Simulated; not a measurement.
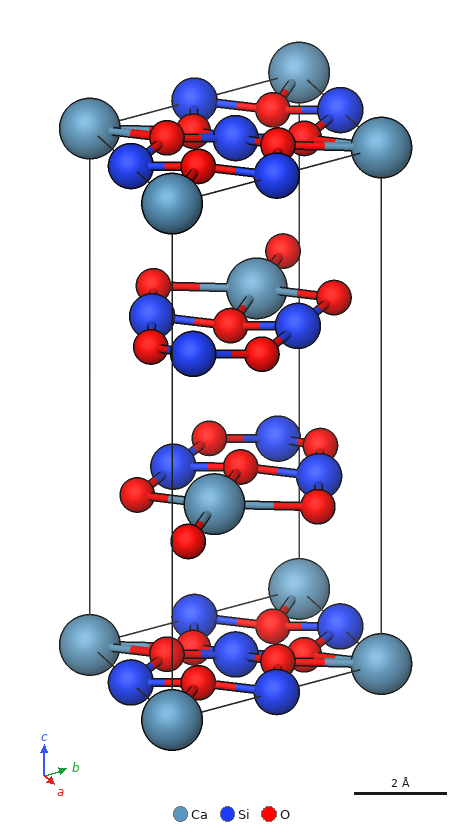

Ball-and-stick drawing of the structure, looking slightly off an axis. One conventional unit cell is framed, with atoms on its boundary repeated. Cell: a = 6.57 Å, b = 6.57 Å, c = 11.69 Å, α = 90.00°, β = 90.00°, γ = 120.00°.

The cell started as a structure type filled with these elements by a generator (whether the compound takes this form wasn't checked). Earlier steps of the study may have refined or changed the cell and positions. It was run through an electronic-structure code as a DFT input.

Q: Describe the arrangement of the atoms.

A: It has the composition CaSi₃O₆. It belongs to space group R-3m (No. 166) and has a rhombohedral (trigonal R) lattice. It has 30 atoms to the cell (3 Ca, 9 Si, 18 O). Ca is coordinated by six O at about 2.4 Å. The coordination shell of Si holds four O in a square planar arrangement at about 1.7 Å. The O atoms are each bonded to two Si and one Ca (about 1.7 Å to Si, 2.4 Å to Ca). The bonds build CaSi3O6 layers parallel to (001).

Computed with DFT PBE, scalar-relativistic, plane waves, PAW. Settings: a basis cut at 420 eV, k-points about 0.20 Å⁻¹ apart, Gaussian smearing of 0.1 eV, no spin polarisation.

Q: Is the electronic structure metallic or gapped?

A: A metal: bands cross the Fermi level.

Q: What net charge does each kind of atom have (Bader)?

A: Ca +1.60 e; Si +2.77 e; O -1.65 e.

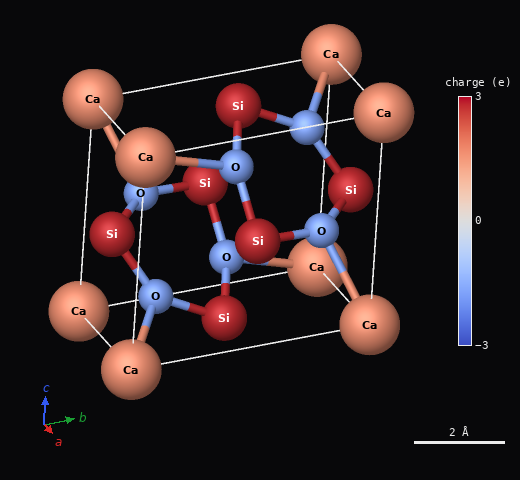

The atoms coloured by those charges. The run's cell of 10 atoms is drawn, so axes and origin can differ from the first picture.

Q: Has the structure come to rest?

A: Yes. All forces vanish to within 0.01 eV/Å. The pressure is 0.0 GPa, close to zero.

The PBE single point behind this (10 atoms in its input) needed 2 min (wall time) on one thread of Arm Neoverse V2, with a peak memory of 0.66 GiB. The command was `dft run input.yaml --threads 1 --pin off --max-ram 2560MiB --backend cpu --events-out ev --progress --plain --runs-dir out`. The host was shared, so the time is rough. The program was a development build.
